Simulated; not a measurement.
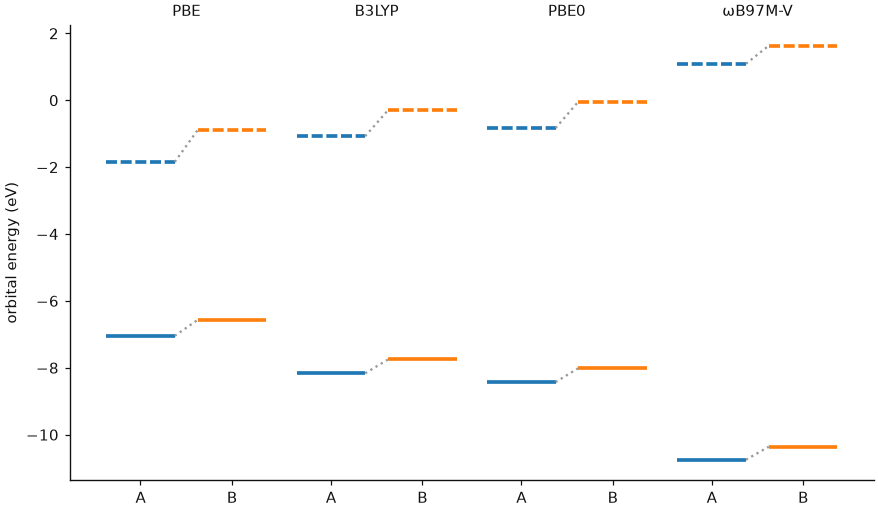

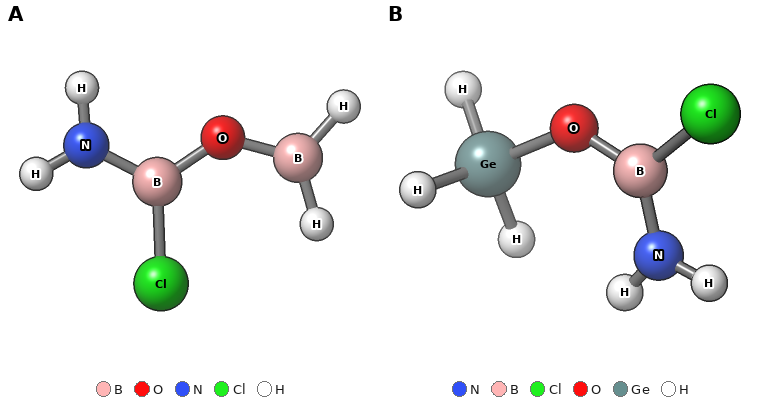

One change: A, B₂NH₄OCl (SMILES BOB(N)Cl), becomes B, BGeNH₅OCl (SMILES NB(Cl)[O][GeH3]). BH₂ on O is replaced by GeH₃. HOMO (solid) and LUMO (dashed) computed in def2-TZVPP at PBE0-D4/def2-TZVP geometries, both minima by their frequencies, gas phase. Empty levels above zero depend strongly on the basis.

Q: What does the change do to HOMO and LUMO?

A: PBE: the HOMO rises by 0.48 eV, the LUMO rises by 0.95 eV, and the separation goes from 5.20 to 5.67 eV. B3LYP: the HOMO rises by 0.41 eV, the LUMO rises by 0.78 eV, and the separation goes from 7.09 to 7.45 eV. PBE0: the HOMO rises by 0.42 eV, the LUMO rises by 0.79 eV, and the separation goes from 7.60 to 7.97 eV. ωB97M-V: the HOMO rises by 0.39 eV, the LUMO rises by 0.54 eV, and the separation goes from 11.84 to 11.99 eV.

Q: Do the functionals agree on the effect?

A: They agree on the direction for both levels; the HOMO shift lies between 0.39 and 0.48 eV and the LUMO shift between 0.54 and 0.95 eV, while the separations themselves differ by up to 6.6 eV between functionals.

Caveats: one conformer of each flexible molecule.
